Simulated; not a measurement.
# KF (Carobbiite, Fm-3m): thermal expansion under pressure

Wanted: expansion, heat capacity and stiffness of KF (Carobbiite) along isobars.

Main program and level: unnamed code; DFT RPBE, scalar-relativistic, plane waves, PAW.

## 1. The structure

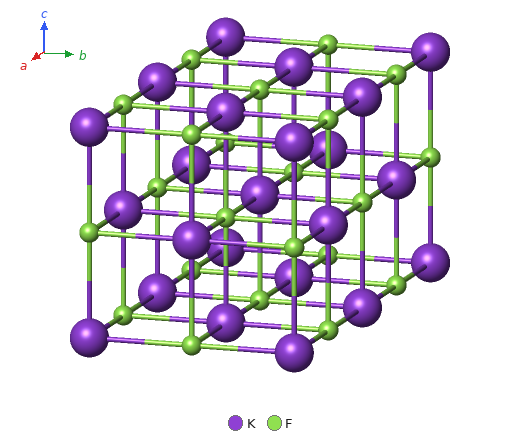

The cell as given, slightly off an axis (potassium purple, fluorine green). 2×1×1 cells are drawn. This picture shows the conventional cell, with its axes. Some periodic images of atoms are drawn too.

## 2. A first coarse run

A cheap single point shows whether the cell is a metal or an insulator and how far it is from rest; that sets the k-mesh and the occupations of what follows.

input.yaml

```yaml
crystal:
  lattice:
    - [0.0, 2.67185, 2.67185]
    - [2.67185, 0.0, 2.67185]
    - [2.67185, 2.67185, 0.0]
  atoms:
    - { symbol: K, position: [0.0, 0.0, 0.0] }
    - { symbol: F, position: [0.5, 0.5, 0.5] }
kpoints:
  mp_grid: { grid: [6, 6, 6] }
hamiltonian:
  xc: rpbe
scf:
  occupations: { method: gaussian, width: 0.1 }
output:
  forces: true
  stress: true
  eigenvalues: true
```

Command:

```
dft run input.yaml --threads 4 --pin off --max-ram 8192MiB --backend cpu --events-out ev --progress --plain --runs-dir out
```

Numbers of over 12 decimals in the logs are rounded to 6 here.

The log of the run:

```text
Engine: dft, aarch64-unknown-linux-gnu
Pseudopotentials: kind: paw
Pseudopotential: K, paw, valence charge 9, recommended cutoff 420 eV (normal), K.paw
Pseudopotential: F, paw, valence charge 7, recommended cutoff 420 eV (normal), F.paw
Functional definition: RPBE
  parameter kappa = 0.804
  parameter beta = 0.066725
  exchange = rpbe_x(kappa = kappa, mu = beta*pi^2/3)
  correlation = pbe_c(beta = beta)
Crystal: 2 atoms, lattice volume = 38.148 Å³
Basis set: ecut = 420 eV, 725 PW (Γ), exchange–correlation on 54×54×54 points (8 copies of the dense FFT grid, shifted against one another)
Bands: 12, of which v1, the nominal top of the filled ones, is band 8 counted from 1 (7 counted from 0)
Symmetry: 48 space group operations
Space group: Fm-3m (ITA 225), of the structure as read, at distance tolerance 3.4e-5 Å
k-points: 16 of 216
Non-local potential: K, projectors of the file, l = 0: 3, l = 1: 2, l = 2: 2
Non-local potential: F, projectors of the file, l = 0: 2, l = 1: 2, l = 2: 1
PAW form: soft (Blöchl's): semilocal exchange-correlation on the pseudo side does not see the compensation charge
PAW frozen core: K, regenerated for the run's functional, and the local potential with it (the file was generated under x = pbe(κ = 0.804, μ = 0.219515), c = pbe(β = 0.066725))
PAW frozen core: F, regenerated for the run's functional, and the local potential with it (the file was generated under x = pbe(κ = 0.804, μ = 0.219515), c = pbe(β = 0.066725))
PAW one-centre angular grid: K, 110 points (default); XC on 64 Gauss nodes
PAW one-centre angular grid: F, 110 points (default); XC on 64 Gauss nodes
Initial density: superposition of atomic densities (neutral atoms: chi_scale 0, normalization atom), corrected by the library's trained network
Initial wavefunctions: pseudopotential atomic-orbital guess
Functional: x = rpbe, c = pbe(β = 0.066725)
SCF iter   1: F=—  HF=-2355.087399 eV  |F-HF|=—  |Δ(HF+E_count)|=         —  Δρ=5.64e-3  dr2=1.08e-2  ethr=1.77e-3  ⟨swp⟩=5.6  Hψ=1195  notcnv=0
preconditioner: auto → none  [insulator: Δε(μ)=6.607 eV  Ē_g=17.885 eV  σ=0.100 eV  W_gap=1.00  n_scr=14 (ndim 8)  ℏωp=22.5 eV  f_vac=0.122  D(μ)=0.00/eV (n_scr^D=0)  ε∞_Penn≈2.6]
SCF iter   2: F=—  HF=-2355.086514 eV  |F-HF|=—  |Δ(HF+E_count)|=   8.85e-4  Δρ=4.77e-3  dr2=4.21e-3  ethr=6.73e-5  ⟨swp⟩=2.0  Hψ=453  notcnv=0
SCF iter   3: F=—  HF=-2355.085370 eV  |F-HF|=—  |Δ(HF+E_count)|=   1.14e-3  Δρ=1.16e-3  dr2=2.21e-4  ethr=2.63e-5  ⟨swp⟩=2.0  Hψ=240  notcnv=0
SCF iter   4: F=—  HF=-2355.085407 eV  |F-HF|=—  |Δ(HF+E_count)|=   3.69e-5  Δρ=2.54e-4  dr2=2.15e-5  ethr=1.38e-6  ⟨swp⟩=2.0  Hψ=320  notcnv=0
SCF iter   5: F=—  HF=-2355.085386 eV  |F-HF|=—  |Δ(HF+E_count)|=   2.07e-5  Δρ=2.15e-5  dr2=1.01e-7  ethr=1.34e-7  ⟨swp⟩=2.0  Hψ=240  notcnv=0
SCF iter   6: F=-2355.085386 eV  HF=-2355.085386 eV  |F-HF|=1.25e-9  |Δ(HF+E_count)|=   6.50e-8  Δρ=5.74e-6  dr2=8.23e-9  ethr=6.25e-10  ⟨swp⟩=5.0  Hψ=913  notcnv=0
SCF 1 converged in 6 iterations: F = -2355.085386 eV  dr2 = 8.23e-9
  greatest PAW one-centre occupation: 0.988 electrons in one spin orbital (limit 2), on the K atom at site 0 (counted from 0), in its partial waves of l = 0
SCF converged after 6 iterations
Free energy (F): -2355.085386 eV
Harris-Foulkes:  -2355.085386 eV  (|F-HF|=1.25e-9)
Internal energy: -2355.085386 eV  (E = F + TS)
E sigma→0 (E₀):  -2355.085386 eV
Fermi energy:    4.947664 eV
--- Per-component energies (eV) ---
  E_band       = -122.851908
  E_kinetic    = 463.714440
  E_local      = -1111.743720  (includes V_loc(G=0)·N_el)
  E_nonlocal   = 84.089532
  E_hartree    = 402.352074
  E_xc         = -218.106268
  E_vxc        = -270.043877  (∫ρ·V_xc dr)
  E_paw        = -987.259471  (= ΣΔE_a)
  E_vpaw       = -93.572456  (= ΣTr[D̂ρ^β])
  E_aug_tail   = 0.002081  (compensation charges beyond the density's cutoff)
  E_ewald      = -988.061939
  E_core_change = -0.072114  (= ΣΔE_core)
  E_smearing   = -0.000000  (= −TS)
  E_closure    = -0.000000  (closes the sum)
  Σ components = -2355.085386   (vs F -2355.085386, Δ=0.00e0)
--- Forces (eV/Å), atoms counted from 1 ---
  atom   1  K     -0.00000000    -0.00000000    -0.00000000
  atom   2  F      0.00000000    -0.00000000     0.00000000
  max |Σ_I F_I| component: 4.75e-29 eV/Å
--- Stress (GPa, compression-positive) ---
        4.071221       0.000000       0.000000
        0.000000       4.071221      -0.000000
        0.000000       0.000000       4.071221
  P = ⅓ Tr σ = 4.0712 GPa (40.712 kbar)
--- Band table (eV; the first three rows and the last of 16) ---
  k-point 0: bands = [... 4 lower, -7.8249, 1.6894, 1.6894, 1.6894, 8.2043, 12.4713, 12.4713, 12.4713]
  k-point 1: bands = [... 4 lower, -7.8337, 1.4710, 1.6021, 1.6021, 8.9342, 12.1420, 12.8147, 12.8147]
  k-point 2: bands = [... 4 lower, -7.8511, 1.1000, 1.4333, 1.4333, 10.4536, 12.0108, 13.4920, 13.4920]
  k-point 15: bands = [... 4 lower, -7.9376, 1.3812, 1.5037, 1.5750, 10.8665, 12.5537, 12.7417, 15.1499]
```

Wall time 0.29 s (4 threads of Arm Neoverse V2, shared host); peak memory 0.26 GiB; 0.71 s of CPU time.

Reading the cycles: dr2 is the Hartree energy of the density residual (eV), the measure of convergence; HF is the Harris–Foulkes estimate of the energy, which meets the free energy F at convergence.

Numbers from this step:

- pressure: 4.071 GPa
- gap on the k-mesh: 6.515 eV
- volume per atom: 19.07 Å³

The start is under 4.1 GPa at this level and looks like an insulator or semiconductor on this mesh.

## 3. Finding the static equilibrium

The vibrations must be taken about the equilibrium of this functional, not about the starting cell, so the structure is relaxed.

input.yaml, the sections that differ from step 2:

```yaml
kpoints:
  mp_grid: { grid: [8, 8, 8] }
scf:
  occupations: { method: gaussian, width: 0.02 }
relax:
  adjacent_minimum: "off"
  f_tol: 0.005
  max_steps: 80
  cell: { stress_tol: 0.05 }
# crystal, hamiltonian, output: as in step 2
```

The log of the run:

```text
[...]
Crystal: 2 atoms, lattice volume = 38.148 Å³
Basis set: ecut = 420 eV, 725 PW (Γ), exchange–correlation on 54×54×54 points (8 copies of the dense FFT grid, shifted against one another)
Bands: 12, of which v1, the nominal top of the filled ones, is band 8 counted from 1 (7 counted from 0)
Symmetry: 48 space group operations
[...]
k-points: 29 of 512
[...]
SCF iter   1: F=—  HF=-2355.087457 eV  |F-HF|=—  |Δ(HF+E_count)|=         —  Δρ=5.67e-3  dr2=1.09e-2  ethr=1.77e-3  ⟨swp⟩=6.0  Hψ=2289  notcnv=0
[...]
SCF iter   6: F=-2355.085438 eV  HF=-2355.085438 eV  |F-HF|=9.00e-10  |Δ(HF+E_count)|=   5.72e-8  Δρ=6.09e-6  dr2=9.56e-9  ethr=6.25e-10  ⟨swp⟩=5.0  Hψ=1625  notcnv=0
SCF 1 converged in 6 iterations: F = -2355.085438 eV  dr2 = 9.56e-9
[...]
relax step   1: F+E_penalty+E_count = -2355.08543794 eV  Δ(F+E_penalty+E_count) = +0.000e0 eV  max|allowed force component| = 2.186e-29 eV/Å  Δτ_max = 0.0000 Å  P = +4.072 GPa  Ω = 38.148 Å³  (6 SCF iters, dr2 threshold 1.00e-7 eV, accepted)
Crystal: 2 atoms, lattice volume = 42.996 Å³
Basis set: ecut = 420 eV, 869 PW (Γ), exchange–correlation on 54×54×54 points (8 copies of the dense FFT grid, shifted against one another)
[...]
iter 1 solved again at ethr=2.51e-4 eV; its pass at ethr=3.10e-3 eV (dr2=4.02e-2 eV) is discarded
[...]
SCF iter   6: F=-2355.128292 eV  HF=-2355.128292 eV  |F-HF|=1.18e-8  |Δ(HF+E_count)|=   3.51e-6  Δρ=1.02e-5  dr2=3.22e-8  ethr=1.25e-9  ⟨swp⟩=6.5  Hψ=1734  notcnv=0
SCF 2 converged in 6 iterations: F = -2355.128292 eV  dr2 = 3.22e-8
relax step   2: F+E_penalty+E_count = -2355.12829246 eV  Δ(F+E_penalty+E_count) = -4.285e-2 eV  max|allowed force component| = 1.154e-29 eV/Å  Δτ_max = 0.0000 Å  P = -0.448 GPa  Ω = 42.996 Å³  energy of the carried Pulay correction = -7.309e-3 eV  (6 SCF iters, dr2 threshold 2.00e-7 eV, accepted)
Crystal: 2 atoms, lattice volume = 42.462 Å³
[...]
SCF iter   5: F=-2355.129854 eV  HF=-2355.129854 eV  |F-HF|=2.65e-8  |Δ(HF+E_count)|=   4.13e-7  Δρ=6.00e-6  dr2=8.46e-9  ethr=1.25e-9  ⟨swp⟩=5.0  Hψ=1491  notcnv=0
SCF 3 converged in 5 iterations: F = -2355.129854 eV  dr2 = 8.46e-9
relax step   3: F+E_penalty+E_count = -2355.12985387 eV  Δ(F+E_penalty+E_count) = -1.561e-3 eV  max|allowed force component| = 9.039e-30 eV/Å  Δτ_max = 0.0000 Å  P = -0.029 GPa  Ω = 42.462 Å³  energy of the carried Pulay correction = -6.546e-3 eV  (5 SCF iters, dr2 threshold 2.00e-7 eV, accepted)
[...]
relax step   4: F+E_penalty+E_count = -2355.14384246 eV  Δ(F+E_penalty+E_count) = -1.399e-2 eV  max|allowed force component| = 9.762e-30 eV/Å  Δτ_max = 0.0000 Å  P = +0.597 GPa  Ω = 42.462 Å³  stress off target by 5.97e-1 GPa  SCF on the basis re-selected at this cell (its energy is not comparable with the rows above)  (6 SCF iters)
[...]
relax step   5: F+E_penalty+E_count = -2355.14436849 eV  Δ(F+E_penalty+E_count) = -5.260e-4 eV  max|allowed force component| = 1.696e-29 eV/Å  Δτ_max = 0.0000 Å  P = +0.147 GPa  Ω = 43.219 Å³  energy of the carried Pulay correction = -1.217e-3 eV  (5 SCF iters, dr2 threshold 2.00e-7 eV, accepted)
[...]
relax step   6: F+E_penalty+E_count = -2355.14403541 eV  Δ(F+E_penalty+E_count) = +3.331e-4 eV  max|allowed force component| = 5.111e-30 eV/Å  Δτ_max = 0.0000 Å  P = +0.005 GPa  Ω = 43.471 Å³  energy of the carried Pulay correction = -1.670e-3 eV  (5 SCF iters, dr2 threshold 5.38e-8 eV, accepted)
[...]
SCF iter   6: F=-2355.145727 eV  HF=-2355.145727 eV  |F-HF|=2.87e-10  |Δ(HF+E_count)|=   2.69e-8  Δρ=3.06e-7  dr2=5.22e-12  ethr=1.00e-12  ⟨swp⟩=4.0  Hψ=1584  notcnv=0
SCF 7 converged in 6 iterations: F = -2355.145727 eV  dr2 = 5.22e-12
relax step   7: F+E_penalty+E_count = -2355.14572749 eV  Δ(F+E_penalty+E_count) = -1.692e-3 eV  max|allowed force component| = 1.509e-29 eV/Å  Δτ_max = 0.0000 Å  P = +0.029 GPa  Ω = 43.471 Å³  stress off target by 2.90e-2 GPa  SCF on the basis re-selected at this cell (its energy is not comparable with the rows above)  (6 SCF iters)
[...]
SCF converged after 6 iterations
Free energy (F): -2355.145727 eV
[...]
Internal energy: -2355.145727 eV  (E = F + TS)
E sigma→0 (E₀):  -2355.145727 eV
Fermi energy:    3.782595 eV
[...]
--- Stress (GPa, compression-positive) ---
        0.029002      -0.000000      -0.000000
       -0.000000       0.029002      -0.000000
       -0.000000      -0.000000       0.029002
  P = ⅓ Tr σ = 0.0290 GPa (0.290 kbar)
--- Band table (eV; the first three rows and the last of 29) ---
  k-point 0: bands = [... 4 lower, -9.1263, 0.8591, 0.8591, 0.8591, 6.7060, 11.2460, 11.2460, 11.2460]
  k-point 1: bands = [... 4 lower, -9.1304, 0.7505, 0.8220, 0.8220, 7.0853, 11.0346, 11.4197, 11.4197]
  k-point 2: bands = [... 4 lower, -9.1402, 0.5172, 0.7339, 0.7339, 8.0607, 10.7031, 11.8384, 11.8384]
  k-point 28: bands = [... 4 lower, -9.1919, 0.5537, 0.6814, 0.6814, 10.3477, 10.3477, 11.4408, 13.3537]
--- Relaxed structure (5 steps of the walk, 5 accepted, 2 SCFs on fresh bases) ---
  F+E_penalty+E_count = -2355.14572749 eV   max|allowed force component| = 1.509e-29 eV/Å   (the final SCF, on the basis selected at the relaxed cell)
  cell:  # Å, volume = 43.4715 Å³
    - [0, 2.790775, 2.790775]
    - [2.790775, 0, 2.790775]
    - [2.790775, 2.790775, 0]
  atoms:
    - { symbol: K, position: [0, 0, 0] }
    - { symbol: F, position: [0.5, 0.5, 0.5] }
```

The job ended after 2.2 s (4 threads; peak memory 0.29 GiB).

The steps of the relaxation:

```
step  energy less that of the first step (eV)  largest force component (eV/Å)  pressure (GPa)  volume (Å³)
   1                                   0.0000                          0.0000            4.07        38.15
   2                                  -0.0429                          0.0000           -0.45        43.00
   3                                  -0.0444                          0.0000           -0.03        42.46
  4*                                  -0.0584                          0.0000            0.60        42.46
   5                                  -0.0589                          0.0000            0.15        43.22
   6                                  -0.0586                          0.0000            0.01        43.47
  7*                                  -0.0603                          0.0000            0.03        43.47
```

Relaxation steps marked * repeat the geometry before them on a plane-wave basis chosen anew for their cell, so energy and pressure can jump there.

The run keeps the 48 symmetry operations that it works with, so distortions that break them were not tested.

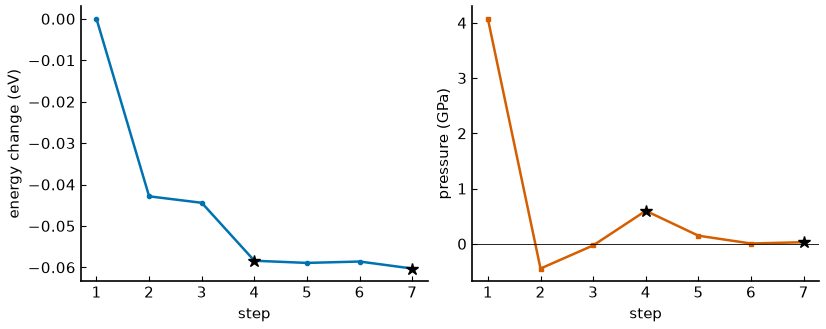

Energy and pressure along the relaxation. Stars mark steps on a basis chosen anew.

```
conventional cell, symmetrised  before  after   change
                         a (Å)   5.344  5.582   +4.5 %
                         b (Å)   5.344  5.582   +4.5 %
                         c (Å)   5.344  5.582   +4.5 %
              volume (Å³/atom)   19.07  21.74  +14.0 %
```

Final coordinates:

```xyz
2
Lattice="0.0000 2.7908 2.7908 2.7908 0.0000 2.7908 2.7908 2.7908 0.0000" Properties=species:S:1:pos:R:3 pbc="T T T"
K     0.0000    0.0000    0.0000
F     2.7908    2.7908    2.7908
```

Numbers from this step:

| Quantity | Value |
| --- | --- |
| pressure | 0.02900 GPa |
| gap on the k-mesh | 5.847 eV |
| volume per atom | 21.74 Å³ |

The relaxation ends with a pressure of 0.03 GPa.

## 4. A second relaxation

The relaxation is run once more from where the first one ended, as the script does after a large change of volume or of the gap, with mesh and occupations reviewed.

input.yaml, the sections that differ from step 3:

```yaml
crystal:
  lattice:
    - [0.0, 2.7907747822, 2.7907747822]
    - [2.7907747822, 0.0, 2.7907747822]
    - [2.7907747822, 2.7907747822, 0.0]
  atoms:
    - { symbol: K, position: [0.0, 0.0, 0.0] }
    - { symbol: F, position: [0.5, 0.5, 0.5] }
output:
  forces: true
  stress: true
  eigenvalues: true
  write_density: true
  write_potential: true
  elf: true
  volumetric_format: npy
# kpoints, hamiltonian, scf, relax: as in step 3
```

The log of the run:

```text
[...]
Crystal: 2 atoms, lattice volume = 43.471 Å³
Basis set: ecut = 420 eV, 869 PW (Γ), exchange–correlation on 54×54×54 points (8 copies of the dense FFT grid, shifted against one another)
Bands: 12, of which v1, the nominal top of the filled ones, is band 8 counted from 1 (7 counted from 0)
Symmetry: 48 space group operations
[...]
k-points: 29 of 512
[...]
SCF iter   1: F=—  HF=-2355.147816 eV  |F-HF|=—  |Δ(HF+E_count)|=         —  Δρ=5.12e-3  dr2=1.05e-2  ethr=1.77e-3  ⟨swp⟩=6.1  Hψ=2300  notcnv=0
[...]
SCF iter   6: F=-2355.145727 eV  HF=-2355.145727 eV  |F-HF|=7.99e-9  |Δ(HF+E_count)|=   4.41e-9  Δρ=4.45e-6  dr2=3.95e-9  ethr=6.25e-10  ⟨swp⟩=8.9  Hψ=2337  notcnv=0
SCF 1 converged in 6 iterations: F = -2355.145727 eV  dr2 = 3.95e-9
[...]
relax step   1: F+E_penalty+E_count = -2355.14572749 eV  Δ(F+E_penalty+E_count) = +0.000e0 eV  max|allowed force component| = 1.854e-29 eV/Å  Δτ_max = 0.0000 Å  P = +0.029 GPa  Ω = 43.471 Å³  (6 SCF iters, dr2 threshold 1.00e-7 eV, accepted)
[...]
SCF iter   1: F=—  HF=-2355.145723 eV  |F-HF|=—  |Δ(HF+E_count)|=         —  Δρ=1.16e-5  dr2=4.02e-8  ethr=9.55e-7  ⟨swp⟩=2.7  Hψ=3065  notcnv=0
eigensolver tolerance schedule: the retry pair's looser diagonalisation over-reported the residual by 3796.98 of it (diagonalisation noise at an unbounded share of the residual, at the tolerance the schedule requests for it); recorded, not acted on — ethr = c·dr2/N_el stays at c = 1.0e-1
[...]
SCF iter   2: F=—  HF=-2355.145728 eV  |F-HF|=—  |Δ(HF+E_count)|=   4.12e-6  Δρ=1.54e-5  dr2=6.77e-8  ethr=2.52e-10  ⟨swp⟩=2.7  Hψ=627  notcnv=0
[...]
SCF iter   7: F=-2355.145727 eV  HF=-2355.145727 eV  |F-HF|=5.46e-12  |Δ(HF+E_count)|=    0.00e0  Δρ=2.18e-7  dr2=1.40e-11  ethr=1.00e-12  ⟨swp⟩=4.0  Hψ=1363  notcnv=0
SCF 2 converged in 7 iterations: F = -2355.145727 eV  dr2 = 1.40e-11
relax step   2: F+E_penalty+E_count = -2355.14572749 eV  Δ(F+E_penalty+E_count) = -2.457e-9 eV  max|allowed force component| = 2.160e-29 eV/Å  Δτ_max = 0.0000 Å  P = +0.029 GPa  Ω = 43.471 Å³  stress off target by 2.90e-2 GPa  SCF on the basis re-selected at this cell (its energy is not comparable with the rows above)  (7 SCF iters)
[...]
SCF converged after 7 iterations
Free energy (F): -2355.145727 eV
[...]
Internal energy: -2355.145727 eV  (E = F + TS)
E sigma→0 (E₀):  -2355.145727 eV
Fermi energy:    3.782595 eV
[...]
--- Stress (GPa, compression-positive) ---
        0.028992      -0.000000       0.000000
       -0.000000       0.028992      -0.000000
        0.000000      -0.000000       0.028992
  P = ⅓ Tr σ = 0.0290 GPa (0.290 kbar)
--- Band table (eV; the first three rows and the last of 29) ---
  k-point 0: bands = [... 4 lower, -9.1263, 0.8591, 0.8591, 0.8591, 6.7060, 11.2460, 11.2460, 11.2460]
  k-point 1: bands = [... 4 lower, -9.1304, 0.7505, 0.8220, 0.8220, 7.0853, 11.0346, 11.4197, 11.4197]
  k-point 2: bands = [... 4 lower, -9.1402, 0.5172, 0.7339, 0.7339, 8.0607, 10.7031, 11.8384, 11.8384]
  k-point 28: bands = [... 4 lower, -9.1919, 0.5537, 0.6814, 0.6814, 10.3477, 10.3477, 11.4408, 13.3537]
--- Relaxed structure (1 steps of the walk, 1 accepted, 1 SCFs on fresh bases) ---
[...]
cell:  # Å, volume = 43.4715 Å³
    - [0.0, 2.7907747822, 2.7907747822]
    - [2.7907747822, 0.0, 2.7907747822]
    - [2.7907747822, 2.7907747822, 0.0]
  atoms:
    - { symbol: K, position: [0.0, 0.0, 0.0] }
    - { symbol: F, position: [0.5, 0.5, 0.5] }
```

It took 0.81 s on 4 threads; peak memory 0.3 GiB.

Little changed from the start: no atom moved by 0.005 Å and no cell edge by 0.1 %.

Numbers from this step:

| Item | Value |
| --- | --- |
| pressure | 0.02899 GPa |

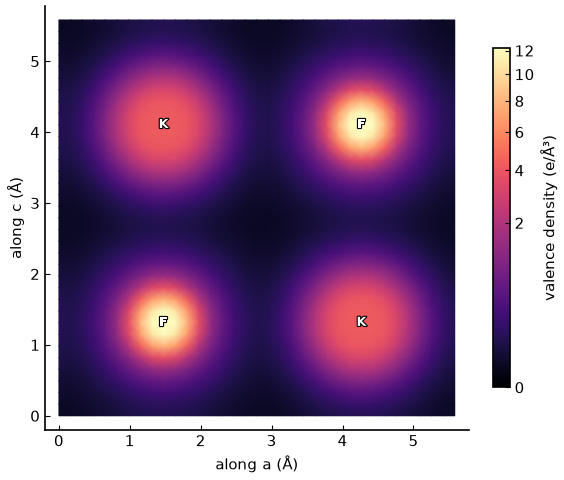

Valence density in the ac plane of the conventional cell at fractional y = 0.000, with atoms of K and F within 0.2 Å of it. It is the smooth field of the valence electrons, not physical close to the nuclei. The map starts off the cell's origin, so that atoms lie inside it. The colour scale is stretched toward low values.

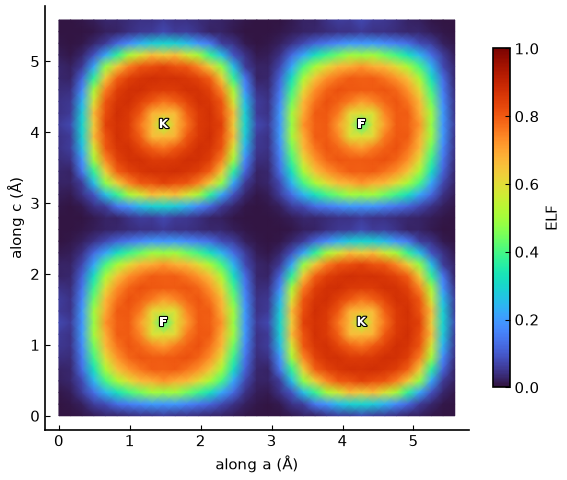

ELF in the ac plane of the conventional cell at fractional y = 0.000, with atoms of K and F within 0.2 Å of it. It is the smooth field of the valence electrons, not physical close to the nuclei. The map starts off the cell's origin, so that atoms lie inside it.

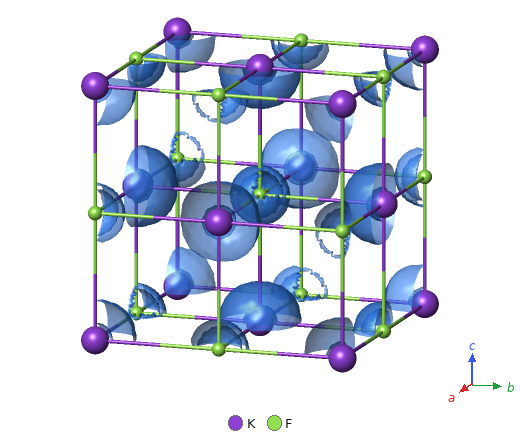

Surface of ELF = 0.8.

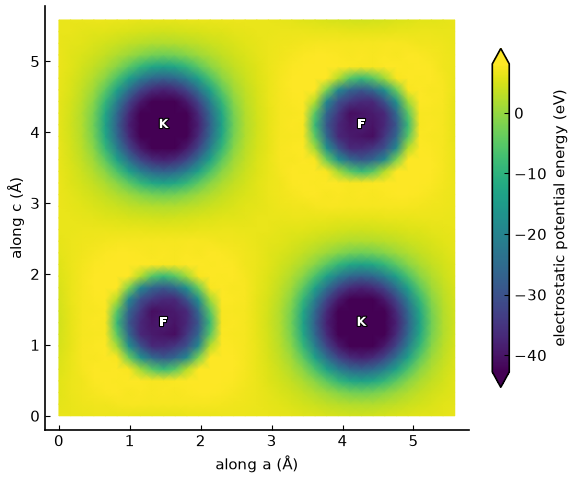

Electrostatic potential energy in the ac plane of the conventional cell at fractional y = 0.000, with atoms of K and F within 0.2 Å of it. With pseudopotentials it is smooth inside the atoms' cores, unlike the true potential. The map starts off the cell's origin, so that atoms lie inside it.

(Continued in part 2 of 4.)

[Logs are printed without paths, hosts, clocks, repeated set-up lines and the standing remarks that a program may print on its own settings, such as how far it seeks lower states.]

[Hosts, paths, dates, database ids (printed as entryN), source tags and the programs' standing remarks are cut or masked in the printed files.]

[A step with changed settings may run another functional than the one named; its input shows which.]
